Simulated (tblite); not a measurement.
Run report: GeH₂Cl₂, geometry relaxation

System: GeH₂Cl₂ (dichlorogermane), SMILES [Cl][GeH2][Cl].
Method: GFN2-xTB geometry optimisation, gas phase (tblite 0.8.0).

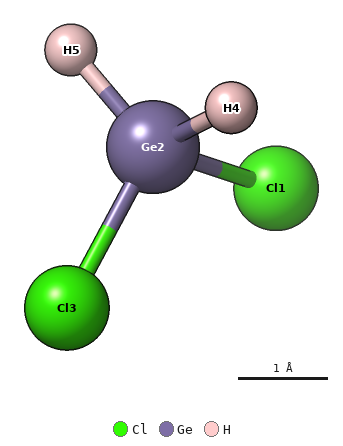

Fig. 1: The structure as given in the input (ball-and-stick view, seen at a tilt; atoms are numbered from 1 in the order of the input). Sticks mark near contacts. Bond lengths as drawn: Cl–Ge 2.14 to 2.21 Å and Ge–H 1.47 to 1.56 Å.

### Input file
```
{"job": {"xc": "GFN2-xTB", "basis": "xTB", "kind": "relax"}, "charge": 0, "multiplicity": 1}
Cl     1.809200    -1.090900    -0.109500
Ge    -0.014000     0.163100    -0.065900
Cl    -1.709200    -1.141500    -0.075000
H     -0.009800     0.898800     1.310200
H     -0.041700     1.181900    -1.128500
```

The first line tells a small driver script what to run in tblite; the rest is the geometry in Å.

Hardware: 1 CPU thread, shared host.

Launched with:
```bash
OMP_NUM_THREADS=1 python <driver script> task.json out
```

### What the program printed
```
step      E/eV     max force
  0    -330.25907    1.669
  1    -330.31979    0.955
  2    -330.37023    0.397
  3    -330.37596    0.384
  4    -330.38503    0.301
  5    -330.38854    0.170
  6    -330.38985    0.129
  7    -330.39113    0.132
  8    -330.39260    0.134
  9    -330.39337    0.102
 10    -330.39368    0.053
 11    -330.39377    0.023
 12    -330.39380    0.018
 13    -330.39381    0.013
 14    -330.39383    0.021
 15    -330.39386    0.023
 16    -330.39387    0.014
 17    -330.39388    0.004
 18    -330.39388    0.002
```

### Trajectory as extended XYZ (Å, eV, eV/Å), 12 frames, from step=0 to step=18
```
5
Properties=species:S:1:pos:R:3:forces:R:3 step=0 energy=-330.25907
Cl    1.8092   -1.0909   -0.1095   -0.9910   0.6780  -0.0830
Ge   -0.0140    0.1631   -0.0659    0.4940  -1.0390   1.2090
Cl   -1.7092   -1.1415   -0.0750    0.4840   0.3590  -0.1150
H    -0.0098    0.8988    1.3102    0.0140  -0.2580  -0.4030
H    -0.0417    1.1819   -1.1285   -0.0010   0.2600  -0.6090
5
Properties=species:S:1:pos:R:3:forces:R:3 step=1 energy=-330.31979
Cl    1.7951   -1.0812   -0.1107   -0.7930   0.5280  -0.0640
Ge   -0.0069    0.1482   -0.0486    0.3790  -0.5220   0.6590
Cl   -1.7023   -1.1364   -0.0766    0.3790   0.2580  -0.0920
H    -0.0096    0.8951    1.3044    0.0200  -0.2050  -0.2530
H    -0.0417    1.1857   -1.1372    0.0140  -0.0590  -0.2500
5
Properties=species:S:1:pos:R:3:forces:R:3 step=3 energy=-330.37596
Cl    1.7535   -1.0538   -0.1144   -0.1570   0.0860  -0.0480
Ge    0.0114    0.1253   -0.0172   -0.0460   0.2640  -0.1200
Cl   -1.6817   -1.1229   -0.0818    0.1310   0.0470  -0.0540
H    -0.0083    0.8844    1.2928    0.0300  -0.0420   0.0790
H    -0.0405    1.1785   -1.1480    0.0420  -0.3540   0.1430
5
Properties=species:S:1:pos:R:3:forces:R:3 step=4 energy=-330.38503
Cl    1.7363   -1.0432   -0.1175    0.0550  -0.0450  -0.0520
Ge    0.0138    0.1312   -0.0148   -0.1510   0.2490  -0.0760
Cl   -1.6708   -1.1175   -0.0855    0.0360  -0.0070  -0.0480
H    -0.0066    0.8799    1.2934    0.0250   0.0150   0.1320
H    -0.0383    1.1611   -1.1444    0.0340  -0.2120   0.0440
5
Properties=species:S:1:pos:R:3:forces:R:3 step=6 energy=-330.38985
Cl    1.7302   -1.0399   -0.1213    0.0380  -0.0180  -0.0450
Ge    0.0089    0.1440   -0.0159   -0.0570   0.0080   0.1100
Cl   -1.6642   -1.1153   -0.0895   -0.0120  -0.0170  -0.0430
H    -0.0047    0.8785    1.2998    0.0150   0.0340   0.1050
H    -0.0357    1.1441   -1.1419    0.0160  -0.0070  -0.1280
5
Properties=species:S:1:pos:R:3:forces:R:3 step=8 energy=-330.39260
Cl    1.7296   -1.0393   -0.1275   -0.0480   0.0460  -0.0180
Ge    0.0016    0.1524   -0.0076    0.0810  -0.0870   0.0620
Cl   -1.6616   -1.1157   -0.0956   -0.0380  -0.0180  -0.0220
H    -0.0022    0.8809    1.3132    0.0020   0.0340   0.0610
H    -0.0328    1.1331   -1.1513    0.0030   0.0250  -0.0830
5
Properties=species:S:1:pos:R:3:forces:R:3 step=9 energy=-330.39337
Cl    1.7278   -1.0377   -0.1303   -0.0390   0.0410  -0.0070
Ge    0.0006    0.1537   -0.0027    0.0840  -0.0580   0.0040
Cl   -1.6610   -1.1161   -0.0985   -0.0410  -0.0160  -0.0110
H    -0.0012    0.8824    1.3195   -0.0020   0.0280   0.0370
H    -0.0316    1.1291   -1.1567   -0.0010   0.0060  -0.0230
5
Properties=species:S:1:pos:R:3:forces:R:3 step=11 energy=-330.39377
Cl    1.7259   -1.0357   -0.1319    0.0080   0.0060  -0.0050
Ge    0.0028    0.1524   -0.0005    0.0120   0.0010  -0.0120
Cl   -1.6623   -1.1167   -0.1002   -0.0180  -0.0010  -0.0040
H    -0.0009    0.8841    1.3234   -0.0020   0.0100   0.0030
H    -0.0311    1.1273   -1.1595    0.0000  -0.0150   0.0180
5
Properties=species:S:1:pos:R:3:forces:R:3 step=13 energy=-330.39381
Cl    1.7264   -1.0354   -0.1321    0.0120   0.0020  -0.0050
Ge    0.0037    0.1520   -0.0010   -0.0080  -0.0030   0.0100
Cl   -1.6635   -1.1168   -0.1004   -0.0030   0.0080  -0.0030
H    -0.0010    0.8847    1.3236   -0.0010   0.0020  -0.0080
H    -0.0311    1.1268   -1.1588    0.0010  -0.0080   0.0070
5
Properties=species:S:1:pos:R:3:forces:R:3 step=14 energy=-330.39383
Cl    1.7270   -1.0351   -0.1325    0.0090   0.0020  -0.0040
Ge    0.0038    0.1519   -0.0009   -0.0100  -0.0090   0.0160
Cl   -1.6641   -1.1166   -0.1007    0.0020   0.0100  -0.0030
H    -0.0011    0.8851    1.3236   -0.0010   0.0000  -0.0090
H    -0.0311    1.1262   -1.1583    0.0010  -0.0030   0.0000
5
Properties=species:S:1:pos:R:3:forces:R:3 step=16 energy=-330.39387
Cl    1.7287   -1.0342   -0.1336    0.0000   0.0030   0.0000
Ge    0.0036    0.1509    0.0004   -0.0040  -0.0110   0.0080
Cl   -1.6656   -1.1156   -0.1016    0.0050   0.0070   0.0010
H    -0.0013    0.8861    1.3233    0.0000  -0.0030  -0.0030
H    -0.0309    1.1241   -1.1572    0.0000   0.0030  -0.0060
5
Properties=species:S:1:pos:R:3:forces:R:3 step=18 energy=-330.39388
Cl    1.7289   -1.0339   -0.1338    0.0010   0.0010   0.0010
Ge    0.0034    0.1503    0.0008    0.0000  -0.0010  -0.0020
Cl   -1.6657   -1.1151   -0.1017    0.0000   0.0020   0.0010
H    -0.0013    0.8861    1.3231    0.0000  -0.0020   0.0010
H    -0.0309    1.1239   -1.1571    0.0000   0.0000  -0.0010
```

### Summary

| quantity | value |
| --- | --- |
| outcome | converged |
| total energy | −330.3939 eV |
| peak memory | 0.18 GiB |

Cost: the GFN2-xTB geometry optimisation behind this (5 atoms in its input) took 0.06 s (wall time) on one thread of AMD EPYC 9B45. The machine was shared with other jobs.
